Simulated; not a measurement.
## Electronic structure of AcC (slab) in real space

The calculation's input:

```
crystal:
  lattice:
    - [3.9874582609, 0.0, 0.0]
    - [0.0, 3.9874582609, 0.0]
    - [0.0, 0.0, 23.458676328]
  atoms:
    - { symbol: Ac, position: [0.0, 0.0, 0.3189336736] }
    - { symbol: C, position: [0.5, 0.5, 0.3293312931] }
    - { symbol: Ac, position: [0.5, 0.5, 0.4408951979] }
    - { symbol: C, position: [0.0, 0.0, 0.4341697358] }
    - { symbol: Ac, position: [0.0, 0.0, 0.559104802] }
    - { symbol: C, position: [0.5, 0.5, 0.5658302648] }
    - { symbol: Ac, position: [0.5, 0.5, 0.6810663261] }
    - { symbol: C, position: [0.0, 0.0, 0.6706687067] }
basis:
  ecutwfc: 600
  ecutrho_ratio: 5
kpoints:
  mp_grid: { grid: [9, 9, 1] }
  band_path:
    path: [[0.5, 0, 0], [0, 0, 0], [0.5, 0.5, 0], [0.5, 0, 0]]
    npoints: 12
hamiltonian:
  xc: pbe
scf:
  occupations: { method: gaussian, width: 0.1 }
  n_extra_bands: 42
output:
  forces: true
  eigenvalues: true
  hubbard: { sites: [{ species: Ac, l: f }] }
  populations: true
  fatbands: true
  write_density: true
  write_potential: true
  elf: true
  volumetric_format: npy
efield:
  axis: 3
  dipole_correction: true
  ramp_width: 0.04
```

Launched as:

```sh
dft run input.yaml --threads 2 --pin off --max-ram 4096MiB --backend cpu --events-out ev --progress --plain --runs-dir out
```

Built by placing these elements on a known structure type.

Method: DFT PBE, scalar-relativistic, plane waves, PAW.

The density is the valence pseudo-density of a PAW calculation; it isn't the true density close to the nuclei.

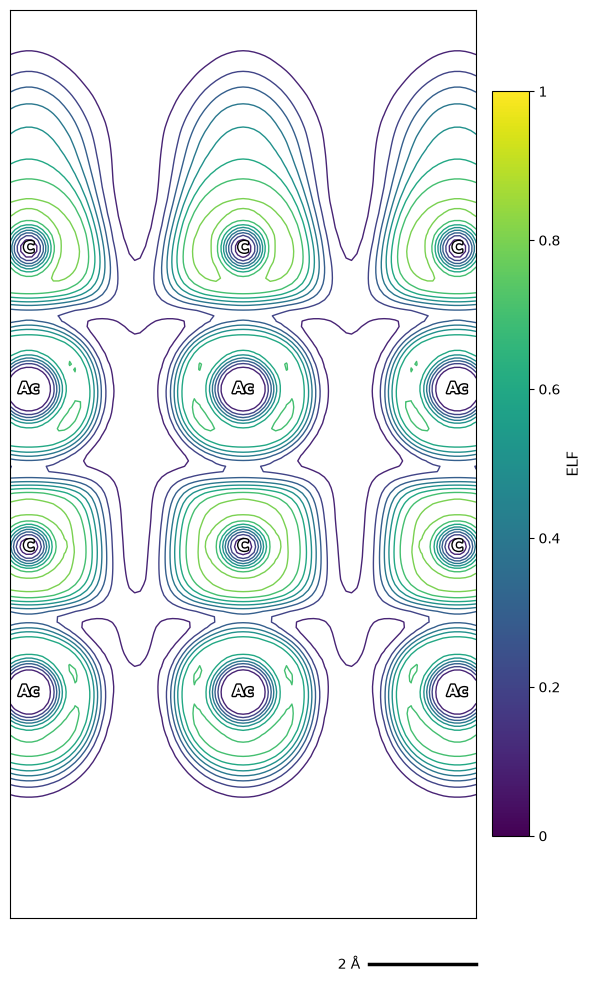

Figure 1. Electron localisation function on the (100) plane of the calculation cell, a cut from vacuum to vacuum.

**What do the fields say about this system?**

The section cuts through Ac and C sites.
Ac–C (2.62 Å): the ELF peaks at about 0.75 in the valence shell of C, 0.7 Å from its nucleus, and drops to about 0.25 between the two atoms (no shared electron pair shows on this line).
Ac–C (2.70 Å): the ELF peaks at about 0.85 in the valence shell of C, 0.7 Å from its nucleus, and drops to about 0.25 between the two atoms; no shared electron pair shows on this line.
Ac–C (2.93 Å): the ELF peaks at about 0.80 in the valence shell of C, 0.8 Å from its nucleus, and drops to about 0.20 between the two atoms (no shared electron pair shows on this line).
The features right at Ac lie inside the PAW spheres, where the map follows smoothed inner orbitals and isn't to be read closely.

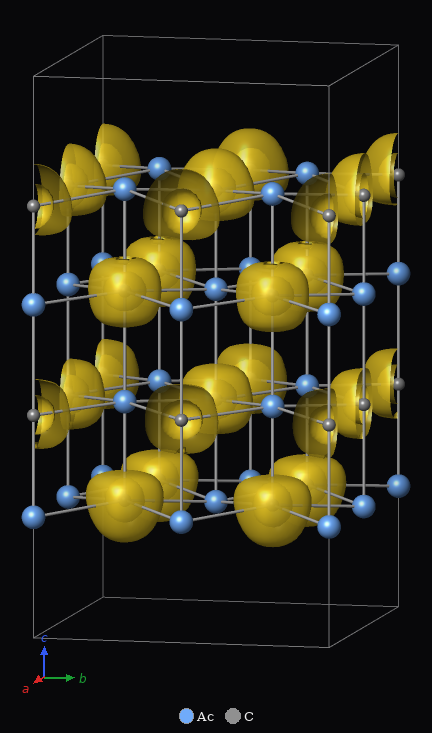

Figure 2. Isosurface of the ELF at 0.75 (yellow), seen slightly off an axis. Core shells and regions of very low density are left out. Sticks mark near contacts.

**What do the ELF domains correspond to?**

The surface consists of four regions wrapped around C (the valence shell of each), counted in one cell of 8 atoms. Counts are for one cell; the picture repeats the cell along the surface.

**Does the calculation make it a metal, or give it a gap?**

It is gapless in this calculation (a metal or semimetal).

Cost: the PBE single point behind this (8 atoms in its input) took 3.8 min of wall time on 2 threads of Arm Neoverse V2, with a peak memory of 2.3 GiB. The host was shared with other jobs. The program was a development build.
